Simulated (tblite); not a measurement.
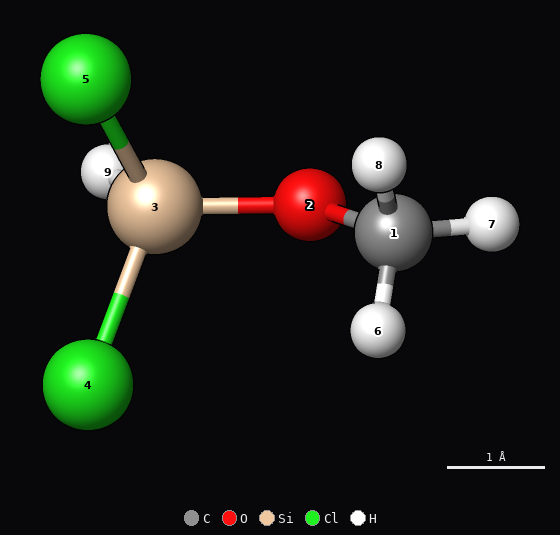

Fig. 1: The structure as given in the input (ball-and-stick view, seen at a tilt; atoms are numbered from 1 in the order of the input). Bond lengths as drawn: Cl–Si 2.04 Å, C–H 1.09 Å, C–O 1.42 Å, H–Si 1.47 Å and O–Si 1.61 Å.

**Energy and gradient calculation, with input and output: CH4Cl2OSi**

CH4Cl2OSi, multiplicity 3, SMILES CO[SiH](Cl)Cl, computed with GFN1-xTB, U-SCC (tblite 0.8.0).

The geometry is that of the parent species in another charge or spin state. The geometry comes from this level: PBE0-D4/def2-TZVP.

Input file (job.py)
```python
import json
import numpy as np
from ase.io import read
from tblite.ase import TBLite
from ase.units import kJ, mol as mol_
from ase.units import Debye

atoms = read("input.xyz")
start = atoms.get_positions()

atoms.calc = TBLite(
    method="GFN1-xTB",
    multiplicity=3,
    accuracy=0.1,
    spin_polarization=1.0,
    verbosity=0,
)
print(f"Potential energy: {atoms.get_potential_energy() / (kJ / mol_):.6f} kJ/mol")
print(f"Dipole: {np.linalg.norm(atoms.get_dipole_moment()) / Debye:.4f} D")
print("Charges:", np.round(atoms.get_charges(), 4))
print("Forces (eV/angstrom):")
for a, F in zip(atoms, atoms.get_forces()):
    print(f"{a.symbol:<2} {F[0]:11.6f} {F[1]:11.6f} {F[2]:11.6f}")
json.dump(dict(energy=atoms.get_potential_energy(), forces=atoms.get_forces().tolist(), dipole=atoms.get_dipole_moment().tolist(), charges=atoms.get_charges().tolist(),
               symbols=atoms.get_chemical_symbols(), start=start.tolist(), final=atoms.positions.tolist()), open("results.json", "w"))
```

File input.xyz
```
9

C     -0.671600    -0.122100     1.219400
O      0.526100     0.260100     0.569600
Si     0.827700     0.188800    -1.013600
Cl     0.661700    -1.729600    -1.698600
Cl    -0.507100     1.329400    -2.059900
H     -0.892200    -1.178100     1.041200
H     -0.533900     0.037400     2.288500
H     -1.512800     0.484300     0.872800
H      2.190600     0.683500    -1.236700
```

Run on 1 thread of Intel Xeon @ 2.70GHz, 189 GiB of memory available, shared host.

Command:
```bash
python job.py
```

The program's output
```
Potential energy: -50511.916880 kJ/mol
Dipole: 0.3648 D
Charges: [ 0.1789 -0.4024  0.2857 -0.0285 -0.0288 -0.0113 -0.0005 -0.0105  0.0174]
Forces (eV/angstrom):
C    -0.632423   -0.097308    1.288401
O     0.060206    0.006139   -0.172207
Si    2.010464    0.573163   -1.754217
Cl    0.220730   -2.211311    0.063301
Cl   -1.284734    1.752634   -0.400221
H    -0.014763    0.149440   -0.050202
H    -0.147651   -0.029806    0.222175
H     0.087871   -0.127423   -0.018556
H    -0.299700   -0.015529    0.821527
```

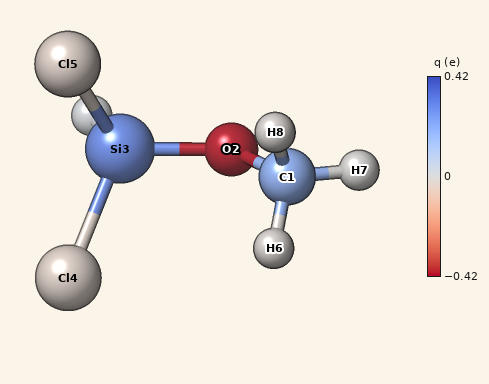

Fig. 2: Mulliken charges, as the colour of each atom (ball-and-stick view, seen at a tilt; atoms are numbered from 1 in the order of the input). By element: C +0.18, O −0.40, Si +0.29, Cl −0.03 and H −0.01 to +0.02 e.

Key numbers

```tsv
quantity	value
outcome	converged
total energy	−19.238973 hartree
largest force	2.729 eV/Å
dipole moment	0.36 D
wall time	1.2 s
peak memory	0.091 GiB
```
